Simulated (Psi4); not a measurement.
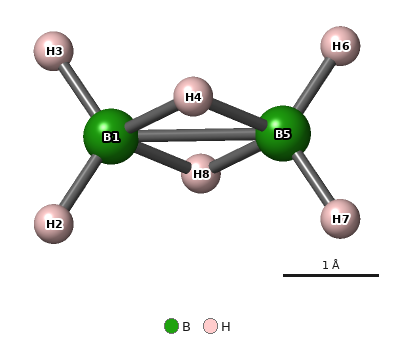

Fig. 1: The structure as given in the input (ball-and-stick view, seen at a tilt; atoms are numbered from 1 in the order of the input). Bond lengths as drawn: B–B 1.81 Å and B–H 1.17 to 1.31 Å.

**Property calculation, with input and output: B2H6**

The run: property calculation of B2H6. Method and program: BP86/def2-TZVPD, RKS (Psi4 1.11).

The geometry comes from this level: GFN2-xTB.

**The program's output**
```
Psi4 1.11 release

   => Loading Basis Set <=

    Name: DEF2-TZVPD
    Role: ORBITAL
    Keyword: BASIS

         ---------------------------------------------------------
                                   SCF
                              RKS Reference
                        1 Threads,   1525 MiB Core
         ---------------------------------------------------------

  ==> Geometry <==

    Molecular point group: c1
    Full point group: C1

    Geometry (in Angstrom), charge = 0, multiplicity = 1:

       Center              X                  Y                   Z               Mass
    ------------   -----------------  -----------------  -----------------  -----------------
         B            0.512447599236    -0.651940581424     0.361529418576    11.009305360000
         H            1.348417599236    -1.184540581424    -0.267910581424     1.007825032230
         H            0.361847599236    -0.994550581424     1.474199418576     1.007825032230
         H            0.629787599236     0.651009418576     0.285579418576     1.007825032230
         B           -0.512542400764     0.651989418576    -0.361480581424    11.009305360000
         H           -1.347812400764     1.185179418576     0.267819418576     1.007825032230
         H           -0.360382400764     0.994209418576    -1.473820581424     1.007825032230
         H           -0.630822400764    -0.651840581424    -0.286400581424     1.007825032230

  Running in c1 symmetry.

  Rotational constants: A =      2.85857  B =      0.58054  C =      0.53870 [cm^-1]
  Rotational constants: A =  85697.69673  B =  17404.25208  C =  16149.95594 [MHz]
  Nuclear repulsion =   31.952011159395475

  Charge       = 0
  Multiplicity = 1
  Electrons    = 16
  Nalpha       = 8
  Nbeta        = 8

  ==> Algorithm <==

  SCF Algorithm Type is PK.
  DIIS enabled.
  MOM disabled.
  Fractional occupation disabled.
  Guess Type is SAD.
  Energy threshold   = 1.00e-06
  Density threshold  = 1.00e-06
  Integral threshold = 1.00e-12

  ==> Primary Basis <==

  Basis Set: DEF2-TZVPD
    Blend: DEF2-TZVPD
    Number of shells: 56
    Number of basis functions: 128
    Number of Cartesian functions: 140
    Spherical Harmonics?: true
    Max angular momentum: 3

  ==> DFT Potential <==

   => LibXC <=

    Version 7.1.2

   => Composite Functional: BP86 <=

    BP86 GGA Exchange-Correlation Functional

    Deriv               =              1
    GGA                 =           TRUE
    Meta                =          FALSE

    Exchange Hybrid     =          FALSE
    MP2 Hybrid          =          FALSE

   => Exchange Functionals <=

    1.0000     XC_GGA_X_B88

   => Correlation Functionals <=

    1.0000     XC_GGA_C_P86

   => LibXC Density Thresholds  <==

    XC_GGA_C_P86:  1.00E-15
    XC_GGA_X_B88:  1.00E-15

   => Molecular Quadrature <=

    Radial Scheme          =       TREUTLER
    Pruning Scheme         =           NONE
    Nuclear Scheme         =       TREUTLER

    Blocking Scheme        =         OCTREE
    BS radius alpha        =              1
    Pruning alpha          =              1
    Radial Points          =            150
    Spherical Points       =            974
    Total Points           =        1110797
    Total Blocks           =           7337
    Max Points             =            256
    Max Functions          =            128
    Weights Tolerance      =       1.00E-15

  ==> Integral Setup <==

  Using in-core PK algorithm.
   Calculation information:
      Number of atoms:                   8
      Number of AO shells:              56
      Number of primitives:             86
      Number of atomic orbitals:       140
      Number of basis functions:       128

      Integral cutoff                 1.00e-12
      Number of threads:                 1

  Performing in-core PK
  Using 68169792 doubles for integral storage.
  We computed 1262356 shell quartets total.
  Whereas there are 1274406 unique shell quartets.

  ==> DiskJK: Disk-Based J/K Matrices <==

    J tasked:                  Yes
    K tasked:                   No
    wK tasked:                  No
    Memory [MiB]:             1029
    Schwarz Cutoff:          1E-12

  Cached 2.9% of DFT collocation blocks in 0.110 [GiB].

  Minimum eigenvalue in the overlap matrix is 1.8096802875E-06.
  Reciprocal condition number of the overlap matrix is 1.5410008364E-07.
    Using symmetric orthogonalization.

  ==> Pre-Iterations <==

  SCF Guess: Superposition of Atomic Densities via on-the-fly atomic UHF (no occupation information).

   -------------------------
    Irrep   Nso     Nmo
   -------------------------
     A        128     128
   -------------------------
    Total     128     128
   -------------------------

  ==> Iterations <==

                        Total Energy        Delta E     RMS |[F,P]|

   @RKS iter SAD:   -52.70141807387015   -5.27014e+01   0.00000e+00
   @RKS iter   1:   -53.04315606240990   -3.41738e-01   4.62472e-03 ADIIS/DIIS
   @RKS iter   2:   -53.03715639774659    5.99966e-03   4.57382e-03 ADIIS/DIIS
   @RKS iter   3:   -53.28435230691363   -2.47196e-01   2.88646e-04 ADIIS/DIIS
   @RKS iter   4:   -53.28531550866621   -9.63202e-04   8.11866e-05 DIIS
   @RKS iter   5:   -53.28539387062052   -7.83620e-05   4.35200e-06 DIIS
   @RKS iter   6:   -53.28539404383366   -1.73213e-07   8.73737e-07 DIIS
  Energy and wave function converged.

  ==> Post-Iterations <==

   Electrons on quadrature grid:
      Ntotal   =   15.9999999581 ; deviation = -4.189e-08

    Orbital Energies [Eh]
    ---------------------

    Doubly Occupied:

       1A     -6.532644     2A     -6.532507     3A     -0.610688
       4A     -0.423479     5A     -0.387544     6A     -0.348232
       7A     -0.345109     8A     -0.293346

    Virtual:

       9A     -0.078887    10A     -0.003454    11A      0.017557
      12A      0.036475    13A      0.057557    14A      0.061675
      15A      0.070916    16A      0.077161    17A      0.083506
      18A      0.093646    19A      0.094027    20A      0.114353
      21A      0.122907    22A      0.131641    23A      0.140966
      24A      0.153768    25A      0.162811    26A      0.180077
      27A      0.182985    28A      0.198379    29A      0.223839
      30A      0.230465    31A      0.232539    32A      0.237305
      33A      0.246910    34A      0.249411    35A      0.281997
      36A      0.282711    37A      0.295777    38A      0.322912
      39A      0.329570    40A      0.331845    41A      0.332345
      42A      0.335144    43A      0.338599    44A      0.340092
      45A      0.348157    46A      0.361663    47A      0.400682
      48A      0.418608    49A      0.435556    50A      0.456059
      51A      0.469047    52A      0.498267    53A      0.501998
      54A      0.514961    55A      0.517505    56A      0.532977
      57A      0.563544    58A      0.617680    59A      0.619674
      60A      0.623800    61A      0.641926    62A      0.642163
      63A      0.661906    64A      0.715798    65A      0.756932
      66A      0.837906    67A      0.861599    68A      0.876195
      69A      0.923462    70A      0.932691    71A      1.053914
      72A      1.070433    73A      1.146662    74A      1.152956
      75A      1.213673    76A      1.268764    77A      1.283410
      78A      1.354380    79A      1.412882    80A      1.436656
      81A      1.457318    82A      1.523753    83A      1.611823
      84A      1.616084    85A      1.698558    86A      1.700004
      87A      1.704985    88A      1.752087    89A      1.785557
      90A      1.806942    91A      1.808860    92A      1.885658
      93A      1.894930    94A      1.931688    95A      1.954298
      96A      1.974134    97A      1.990675    98A      2.069255
      99A      2.140041   100A      2.171508   101A      2.231070
     102A      2.266518   103A      2.276679   104A      2.297252
     105A      2.323202   106A      2.394122   107A      2.418137
     108A      2.488589   109A      2.530416   110A      2.711090
     111A      2.726078   112A      2.738038   113A      2.875937
     114A      2.972047   115A      3.007837   116A      3.016292
     117A      3.076040   118A      3.120440   119A      3.185438
     120A      3.190976   121A      3.263017   122A      3.269477
     123A      3.325974   124A      3.353902   125A      3.610124
     126A      3.682945   127A     14.557274   128A     14.619902

    Final Occupation by Irrep:
              A
    DOCC [     8 ]
    NA   [     8 ]
    NB   [     8 ]

  @RKS Final Energy:   -53.28539404383366

   => Energetics <=

    Nuclear Repulsion Energy =             31.9520111593954752
    One-Electron Energy =                -132.0884252381153487
    Two-Electron Energy =                  57.1920614886133762
    DFT Exchange-Correlation Energy =     -10.3410414537271755
    Empirical Dispersion Energy =           0.0000000000000000
    VV10 Nonlocal Energy =                  0.0000000000000000
    Total Energy =                        -53.2853940438336622

Computation Completed

Properties will be evaluated at   0.000000,   0.000000,   0.000000 [a0]

Properties computed using the SCF density matrix

 Multipole Moments:

 ------------------------------------------------------------------------------------
     Multipole            Electronic (a.u.)      Nuclear  (a.u.)        Total (a.u.)
 ------------------------------------------------------------------------------------

 L = 1.  Multiply by 2.5417464519 to convert [e a0] to [Debye]
 Dipole X            :         -0.0012496            0.0010612           -0.0001884
 Dipole Y            :          0.0005241           -0.0005467           -0.0000226
 Dipole Z            :          0.0006000           -0.0005467            0.0000532
 Magnitude           :                                                    0.0001970

 ------------------------------------------------------------------------------------

	total time  =         46 seconds =       0.77 minutes

Properties will be evaluated at   0.000000,   0.000000,   0.000000 [a0]

Properties computed using the BP86 density matrix

 Multipole Moments:

 ------------------------------------------------------------------------------------
     Multipole            Electronic (a.u.)      Nuclear  (a.u.)        Total (a.u.)
 ------------------------------------------------------------------------------------

 L = 1.  Multiply by 2.5417464519 to convert [e a0] to [Debye]
 Dipole X            :         -0.0012496            0.0010612           -0.0001884
 Dipole Y            :          0.0005241           -0.0005467           -0.0000226
 Dipole Z            :          0.0006000           -0.0005467            0.0000532
 Magnitude           :                                                    0.0001970

 L = 2.  Multiply by 1.3450342976 to convert [e a0^2] to [Debye ang]
 Quadrupole XX       :        -38.6670578           26.1284745          -12.5385834
 Quadrupole XY       :         24.1418117          -22.9723777            1.1694340
 Quadrupole XZ       :         -8.7942633            9.1260924            0.3318292
 Quadrupole YY       :        -47.8624045           35.2987720          -12.5636325
 Quadrupole YZ       :         15.8643024          -15.2876244            0.5766780
 Quadrupole ZZ       :        -34.5057530           21.2812391          -13.2245139
 Traceless XX        :          1.6780139           -1.4410207            0.2369932
 Traceless YY        :         -7.5173327            7.7292768            0.2119441
 Traceless ZZ        :          5.8393188           -6.2882561           -0.4489373

 ------------------------------------------------------------------------------------
  Mulliken Charges: (a.u.)
   Center  Symbol    Alpha    Beta     Spin     Total
       1     B     2.53596  2.53596  0.00000 -0.07192
       2     H     0.52216  0.52216  0.00000 -0.04432
       3     H     0.52219  0.52219  0.00000 -0.04438
       4     H     0.41956  0.41956  0.00000  0.16088
       5     B     2.53620  2.53620  0.00000 -0.07241
       6     H     0.52218  0.52218  0.00000 -0.04435
       7     H     0.52216  0.52216  0.00000 -0.04431
       8     H     0.41960  0.41960  0.00000  0.16081

   Total alpha =  8.00000, Total beta =  8.00000, Total charge = -0.00000

  Lowdin Charges: (a.u.)
   Center  Symbol    Alpha    Beta     Spin     Total
       1     B     2.56682  2.56682  0.00000 -0.13364
       2     H     0.48265  0.48265  0.00000  0.03471
       3     H     0.48271  0.48271  0.00000  0.03458
       4     H     0.46796  0.46796  0.00000  0.06408
       5     B     2.56687  2.56687  0.00000 -0.13374
       6     H     0.48268  0.48268  0.00000  0.03463
       7     H     0.48272  0.48272  0.00000  0.03455
       8     H     0.46759  0.46759  0.00000  0.06483

  Total alpha =  8.00000, Total beta =  8.00000, Total charge = -0.00000

    Psi4 run time: 0:00:46.04
```

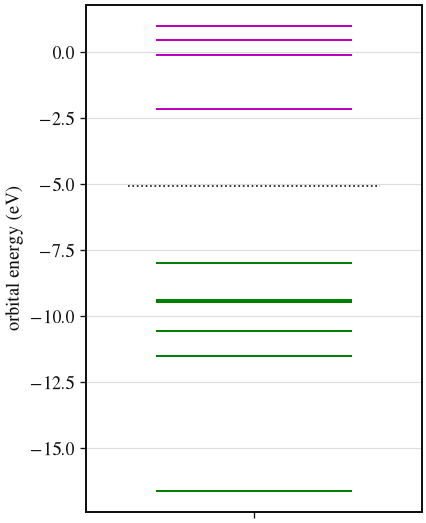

Fig. 2: Orbital energies near the frontier; the dotted line parts filled from empty levels, and levels within 0.02 eV of each other stand side by side. Highest filled −7.98 eV, lowest empty −2.15 eV, 5.83 eV apart.

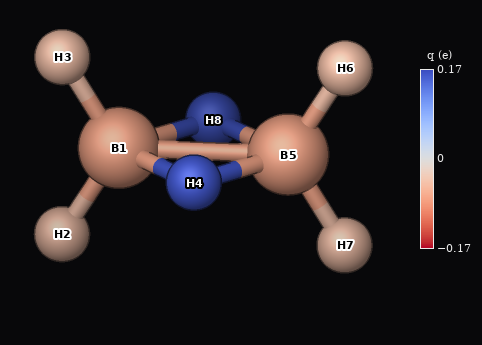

Fig. 3: Mulliken charges, as the colour of each atom (ball-and-stick view, seen at a tilt; atoms are numbered from 1 in the order of the input). By element: B −0.07 and H −0.04 to +0.16 e.

This output came from the following input.

**Input file (calc.in)**
```
memory 1600 MB

molecule mol {
  0 1
  B      0.512330    -0.651880     0.361590
  H      1.348300    -1.184480    -0.267850
  H      0.361730    -0.994490     1.474260
  H      0.629670     0.651070     0.285640
  B     -0.512660     0.652050    -0.361420
  H     -1.347930     1.185240     0.267880
  H     -0.360500     0.994270    -1.473760
  H     -0.630940    -0.651780    -0.286340
  units angstrom
  symmetry c1
}

set basis def2-TZVPD
set reference rks
set puream true
set scf_type pk
set dft_radial_points 150
set dft_spherical_points 974

e_tot, wfn = energy("bp86", return_wfn=True)
oeprop(wfn, "DIPOLE", "QUADRUPOLE", "MULLIKEN_CHARGES", "LOWDIN_CHARGES", title="BP86")
```

Launch command:
```bash
psi4 calc.in calc.out -n 1
```

**Key numbers**

```csv
quantity,value
outcome,converged
total energy,−53.285394 hartree
basis functions,128
HOMO,−7.98 eV
LUMO,−2.15 eV
dipole moment,0.00 D
hardware,"1 thread of Intel Xeon @ 2.60GHz (Ice Lake), 24 GiB of memory available, shared host"
wall time,47 s
peak memory,0.94 GiB
```
